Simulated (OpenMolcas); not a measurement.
Run report: CF2InN, single-point calculation

CF2InN, SMILES N#[C][In]([F])[F], computed with NEVPT2/def2-SVPD (OpenMolcas 26.06).

A bond length was changed on purpose from its optimised value.

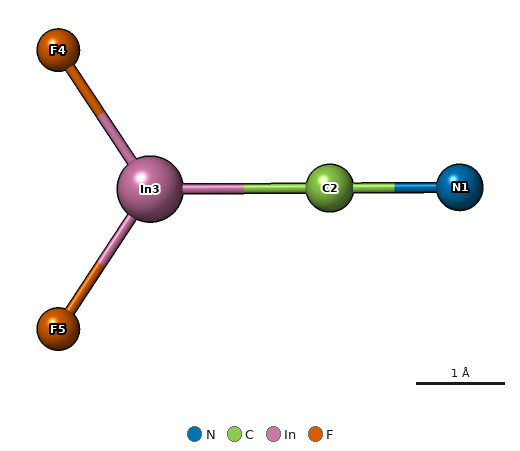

**Figure 1.** The structure as given in the input (ball-and-stick view, seen on its broad side; atoms are numbered from 1 in the order of the input). Sticks mark near contacts.

### Key numbers

| quantity | value |
| --- | --- |
| outcome | converged |
| total energy | −480.878923 hartree |
| basis functions | 118 |
| hardware | 1 thread of Arm Neoverse V1, 24 GiB of memory available, shared host |
| wall time | 7.8 s |
| peak memory | 0.13 GiB |

### Input file
```
&GATEWAY
BasLib = $CurrDir
Coord
5
angstrom
N        1.469914      -1.802751       1.802881
C        0.724900      -0.890300       0.878600
In      -0.306000       0.372300      -0.400300
F       -1.872100      -0.154800      -1.375500
F        0.205100       2.191400      -0.733700
Basis = def2-SVPD
Group = NoSym
RICD
&SEWARD
&RASSCF
FileOrb = $CurrDir/step2.RasOrb
Spin = 1
Nactel = 4 0 0
Inactive = 24
Ras2 = 4
OrbListing = Nothing
OrbAppear = Compact
&CASPT2
SC-NEVPT2
Frozen = 8
```

Command:
```bash
export MOLCAS_MEM=1860
pymolcas step5.input > step5.log
```

### Output
```
--- Start Module: gateway ---

                                              &GATEWAY

                       available to each process: 1.9 GB of memory, 1 thread

 Basis Set     1 Label: N.DEF2-SVPD
 Basis set is read from library:.
 basistype.tbl is not found

 Basis Set     2 Label: C.DEF2-SVPD
 Basis set is read from library:.
 basistype.tbl is not found

 Basis Set     3 Label: IN.DEF2-SVPD
 Basis set is read from library:.
 basistype.tbl is not found

 Basis Set     4 Label: F.DEF2-SVPD
 Basis set is read from library:.
 basistype.tbl is not found

++    Symmetry information:
      ---------------------

                    Character Table for C1

                             E
                    a        1  x, y, xy, Rz, z, xz, Ry, yz, Rx, I
--

++    Basis set information:
      ----------------------

      Basis set label: N.DEF2-SVPD.........

      Electronic valence basis set:
      ------------------
      Associated Effective Charge   7.000000 au
      Associated Actual Charge      7.000000 au
      Nuclear Model: Point charge

      Shell  nPrim  nBasis  Cartesian Spherical Contaminant
         s       8       4        X
         p       4       2        X
         d       2       2                 X

      Basis set label: C.DEF2-SVPD.........

      Electronic valence basis set:
      ------------------
      Associated Effective Charge   6.000000 au
      Associated Actual Charge      6.000000 au
      Nuclear Model: Point charge

      Shell  nPrim  nBasis  Cartesian Spherical Contaminant
         s       8       4        X
         p       4       2        X
         d       2       2                 X

      Basis set label: IN.DEF2-SVPD....ECP.....

      Electronic valence basis set:
      ------------------
      Associated Effective Charge  21.000000 au
      Associated Actual Charge     49.000000 au
      Nuclear Model: Point charge

      Shell  nPrim  nBasis  Cartesian Spherical Contaminant
         s      11       5        X
         p       7       4        X
         d       7       3                 X

      Pseudo Potential specification:
      =======================================

      Number of Core Electrons:  28

      Potential  nTerms
           H       2
         s-H       4
         p-H       6
         d-H       6

      Effective Core Potential specification:
      =======================================

      Basis set label: F.DEF2-SVPD.........

      Electronic valence basis set:
      ------------------
      Associated Effective Charge   9.000000 au
      Associated Actual Charge      9.000000 au
      Nuclear Model: Point charge

      Shell  nPrim  nBasis  Cartesian Spherical Contaminant
         s       8       4        X
         p       5       3        X
         d       2       2                 X
--

++    Molecular structure info:
      -------------------------

                    ************************************************
                    **** Cartesian Coordinates / bohr, angstrom ****
                    ************************************************

     Center  Label                x              y              z                     x              y              z
        1      N1               2.777735      -3.406706       3.406951              1.469914      -1.802751       1.802881
        2      C2               1.369862      -1.682423       1.660313              0.724900      -0.890300       0.878600
        3      IN3             -0.578256       0.703545      -0.756457             -0.306000       0.372300      -0.400300
        4      F4              -3.537756      -0.292530      -2.599318             -1.872100      -0.154800      -1.375500
        5      F5               0.387583       4.141146      -1.386492              0.205100       2.191400      -0.733700

                    ***************************************
                    *    InterNuclear Distances / bohr    *
                    ***************************************

               1 N1            2 C2            3 IN3           4 F4            5 F5
    1 N1       0.000000
    2 C2       2.829487        0.000000
    3 IN3      6.744687        3.915200        0.000000
    4 F4       9.255204        6.645373        3.625871        0.000000
    5 F5       9.255268        6.645438        3.625864        6.044561        0.000000

                    *******************************************
                    *    InterNuclear Distances / angstrom    *
                    *******************************************

               1 N1            2 C2            3 IN3           4 F4            5 F5
    1 N1       0.000000
    2 C2       1.497300        0.000000
    3 IN3      3.569135        2.071835        0.000000
    4 F4       4.897643        3.516580        1.918728        0.000000
    5 F5       4.897677        3.516615        1.918724        3.198644        0.000000
--

            Nuclear Potential Energy            216.33800980 au

--- Stop Module: gateway /rc=_RC_ALL_IS_WELL_ ---

--- Start Module: seward ---

                                              &SEWARD

                       available to each process: 1.9 GB of memory, 1 thread

               SEWARD will generate:
                  Multipole Moment integrals up to order  2
                  Kinetic Energy integrals
                  Nuclear Attraction integrals (point charge)
                  One-Electron Hamiltonian integrals modified with ECP contributions
                  Velocity integrals
                  Pseudo Potential integrals
                  Orbital angular momentum around ( -0.3966   0.4811  -0.5311 )
                  Velocity quadrupole around ( -0.3966   0.4811  -0.5311 )
                  RI decomposed two-electron repulsion integrals stored Cholesky style
                   - acCD auxiliary basis
                   - CD Threshold:   1.00E-04

                   Integrals are discarded if absolute value <: 1.00E-14
                   Integral cutoff threshold is set to       <: 1.00E-16

            Nuclear Potential Energy            216.33800980 au

      Basis set specifications :
      Symmetry species         a
      Basis functions          118

--- Stop Module: seward /rc=_RC_ALL_IS_WELL_ ---
--- Module seward spent 1 second ---

--- Start Module: rasscf ---

                                              &RASSCF

                       available to each process: 1.9 GB of memory, 1 thread

      Header of the ONEINT file:
      --------------------------

      OrdInt status: non-squared

      Cartesian coordinates in angstrom:
      -----------------------------------------------------
      No.  Label        X            Y            Z
      -----------------------------------------------------
       1   N1         1.46991400  -1.80275100   1.80288100
       2   C2         0.72490000  -0.89030000   0.87860000
       3   IN3       -0.30600000   0.37230000  -0.40030000
       4   F4        -1.87210000  -0.15480000  -1.37550000
       5   F5         0.20510000   2.19140000  -0.73370000
      -----------------------------------------------------
      Nuclear repulsion energy =  216.33800980

++    Wave function specifications:
      -----------------------------

      Number of closed shell electrons          48
      Number of electrons in active shells       4
      Max number of holes in RAS1 space          0
      Max nr of electrons in RAS3 space          0
      Number of inactive orbitals               24
      Number of active orbitals                  4
      Number of secondary orbitals              90
      Spin quantum number                      0.0
      State symmetry                             1
--

++    Orbital specifications:
      -----------------------

      Symmetry species                           1
                                                 a
      Frozen orbitals                            0
      Inactive orbitals                         24
      Active orbitals                            4
      RAS1 orbitals                              0
      RAS2 orbitals                              4
      RAS3 orbitals                              0
      Secondary orbitals                        90
      Deleted orbitals                           0
      Number of basis functions                118
--

++    CI expansion specifications:
      ----------------------------

      Number of CSFs                            20
      Number of spin combinations               21
      Number of determinants                    36
      Number of root(s) required                 1
      Root chosen for geometry opt.              1
      CI root used                               1

      highest root included in the CI            1
      max. size of the explicit Hamiltonian     20
--

++    Optimization specifications:
      ----------------------------

      RASSCF algorithm: LK RI/DF
      Maximum number of macro iterations       200
      Maximum number of SX iterations          100
      Threshold for RASSCF energy            1.000E-08
      Threshold for max MO rotation          1.000E-01
      Threshold for max BLB element          1.000E-04
      Level shift parameter                  5.000E-01
      Make Quasi-Newton update
--

      The MO-coefficients are taken from the file:
      step2.RasOrb
      Title: RASSCF average (pseudo-natural) orbitals

      Total molecular charge    0.00

      ************************************************************************************************************************
      *                                            Wave function control section                                             *
      ************************************************************************************************************************

                                         RASSCF iterations: Energy and convergence statistics
                                         ----------------------------------------------------

          iter iter root      energy       change     param      element    value   shift minimum  type update hh:mm:ss
 Nr of preliminary CI iterations:   1
        1   1    3    1  -480.17742636    0.00E+00   2.14E-05   24  59 1  1.61E-05   0.19   0.00    SX    NO    0:00:00
        2   1    3    1  -480.17742637   -2.72E-09   1.17E-05   25  84 1  4.63E-06   0.19   0.00    SX    NO    0:00:00
        3   1    2    1  -480.17742637   -5.61E-10   5.61E-06   24  59 1  6.68E-06   0.19   0.00    SX    NO    0:00:00
        4   1    2    1  -480.17742637   -3.29E-10   3.31E-06   24  59 1  2.22E-06   0.19   0.00    SX    NO    0:00:00
      Convergence after  4 iterations
        5   1    2    1  -480.17742637   -8.52E-11   3.31E-06   24  59 1  2.77E-06   0.19   0.00    SX    NO    0:00:00

      ************************************************************************************************************************
                                                      Wave function printout:
                       occupation of active orbitals, and spin coupling of open shells (u,d: Spin up or down)
      ************************************************************************************************************************

      Note: transformation to natural orbitals
      has been made, which may change the order of the CSFs.

      printout of CI-coefficients larger than  0.05 for root  1
      energy=    -480.177426
      conf/sym  1111     Coeff  Weight
             1  2200  -0.91045 0.82893
             8  2002   0.23114 0.05342
            10  udud   0.20061 0.04025
            12  0220   0.23312 0.05435
            15  uudd  -0.07834 0.00614
            20  0022  -0.12207 0.01490

      Natural orbitals and occupation numbers for root  1
      sym 1:   1.813206   1.814823   0.187004   0.184968

      ************************************************************************************************************************
      *                                                    Final results                                                     *
      ************************************************************************************************************************

++    Final optimization conditions:
      ------------------------------

      Average CI energy                            -480.17742637
      RASSCF energy for state  1                   -480.17742637
      Super-CI energy                                -0.00000000
      RASSCF energy change                           -0.00000000
      Max change in MO coefficients               3.031E-06
      Max non-diagonal density matrix element     3.306E-06
      Maximum BLB matrix element                  2.774E-06
      (orbital pair  24,  59 in symmetry   1)
      Norm of electronic gradient            9.508E-06
--

      Final state energy(ies):
      ------------------------

::    RASSCF root number  1 Total energy:   -480.17742637
      Von Neumann Entropy (Root   1) =  0.89276

      Mulliken population analysis for root number:  1
      -----------------------------------------------

++    Molecular charges:
      ------------------

      Mulliken charges per centre
      ---------------------------

                N1      C2      IN3     F4      F5
      Total    7.2313  5.7957 19.3265  9.8233  9.8233

      N-E     -0.2313  0.2043  1.6735 -0.8233 -0.8233

      Total electronic charge=   52.000000

      Total            charge=   -0.000000
--

      Expectation values of various properties for root number:  1
      -----------------------------------------------------------

++    Molecular properties:
      ---------------------

      Charge (e):
                      =   -0.0000
      Dipole Moment (debye):
      Origin of the operator (angstrom)=   -0.2099    0.2546   -0.2810
                   X=  1.5910E-01               Y= -1.9452E-01               Z=  1.9676E-01           Total=  3.1916E-01
      Quadrupole Moment (debye*angstrom):
      Origin of the operator (angstrom)=   -0.2099    0.2546   -0.2810
                  XX= -4.9824E+01              XY= -4.9136E-01              XZ= -8.6349E+00              YY= -5.4254E+01
                  YZ=  6.0035E+00              ZZ= -4.7046E+01
      In traceless form (debye*angstrom)
                  XX=  8.2633E-01              XY= -7.3704E-01              XZ= -1.2952E+01              YY= -5.8193E+00
                  YZ=  9.0053E+00              ZZ=  4.9930E+00
--

      Average orbitals are written to the RASORB file
      Natural orbitals for root   1 are written to the RASORB.1 file
      Spin density orbitals for root   1 are written to the SPDORB.1 file

--- Stop Module: rasscf /rc=_RC_ALL_IS_WELL_ ---
--- Module rasscf spent 3 seconds ---

--- Start Module: caspt2 ---

                                              &CASPT2

                       available to each process: 1.9 GB of memory, 1 thread

 ###############################################################################
 ###    WARNING: User changed nr of frozen orbitals.                         ###
 ###############################################################################

++    Wave function specifications:
      -----------------------------

      Number of closed shell electrons          32
      Number of electrons in active shells       4
      Max number of holes in RAS1 space          0
      Max number of electrons in RAS3 space      0
      Number of inactive orbitals               16
      Number of active orbitals                  4
      Number of secondary orbitals              90
      Spin quantum number                      0.0
      State symmetry                             1
      Number of CSFs                            20
      Number of CASSCF root(s) available         1
      NEVPT2 state passed to geometry opt.       1
      A file JOBMIX will be created
      This is a CASSCF or RASSCF reference function
--

++    Orbital specifications:
      -----------------------

      Symmetry species                           1
                                                 a
      Frozen orbitals                            8
      Inactive orbitals                         16
      Active orbitals                            4
      Secondary orbitals                        90
      Deleted orbitals                           0
      Number of basis functions                118
--

++    NEVPT2 specifications:
      ----------------------

      Type of calculation                        SS-NEVPT2
      Internal contraction for energies          partially and strongly contracted
                                                 (PC-NEVPT2 and SC-NEVPT2)
      Denominator threshold for SC-NEVPT2        1.00E-09
      Fock operator                              state-specific
      0th-order Hamiltonian                      DYALL
      IPEA shift                                 0.00
      Real shift                                 0.00
      Imaginary shift                            0.00
      The input orbitals will be transformed to quasi-canonical
--

--------------------------------------------------------------------------------
 Estimated memory requirements:
  POLY3 :                   250840
  RHS:                     1412240
  SIGMA :                  1363840
  PRPCTL:                        0
 Available workspace:    232478200

++ NEVPT2 computation for group   1

********************************************************************************
 Multi-State initialization phase begins for group   1
--------------------------------------------------------------------------------
********************************************************************************
 Compute H0 matrices for state    1
--------------------------------------------------------------------------------
--------------------------------------------------------------------------------
 H0 matrices have been computed.

********************************************************************************
  NEVPT2 EQUATION SOLUTION
--------------------------------------------------------------------------------

  Total nr of NEVPT2 parameters:
   Before reduction:     1768004
   After  reduction:     1760460

 Variance of |WF0>:       3.1237346789
-----------------------------------------------------------------------------------------------------------------------------

  FINAL PC-NEVPT2 RESULT:

      Reference energy:        -480.1774263671
      E2 (Non-variational):      -0.7021424436
      E2 (Variational):          -0.7021424436
      Total energy:            -480.8795688108
      Residual norm:              0.0000000000
      Reference weight:           0.82655

      Contributions to the PC-NEVPT2 correlation energy
      Active & Virtual Only:         -0.0203780548
      One Inactive Excited:          -0.1343264116
      Two Inactive Excited:          -0.5474379773

  FINAL SC-NEVPT2 RESULT:

      Reference energy:        -480.1774263671
      E2 (Non-variational):      -0.7014965758
      E2 (Variational):          -0.7014965758
      Total energy:            -480.8789229429
      Residual norm:              0.0000000000
      Reference weight:           0.82737

      Contributions to the SC-NEVPT2 correlation energy
      Active & Virtual only:         -0.0202920501
      One Inactive Excited:          -0.1337828083
      Two Inactive Excited:          -0.5474217174

   (Skip denominator check etc. with SC-NEVPT2 wavefunction)

   (Skipping property calculation,
    use PROP keyword to activate)
--

  Total SC-NEVPT2 energies:
::    SC-NEVPT2 Root  1     Total energy:   -480.87892294

  A NEW JOBIPH FILE NAMED 'JOBMIX' IS PREPARED.
********************************************************************************
--- Stop Module: caspt2 /rc=_RC_ALL_IS_WELL_ ---
--- Module caspt2 spent 1 second ---

.##################.
.# Happy landing! #.
.##################.

    Timing: Wall=7.36 User=6.71 System=0.63
```
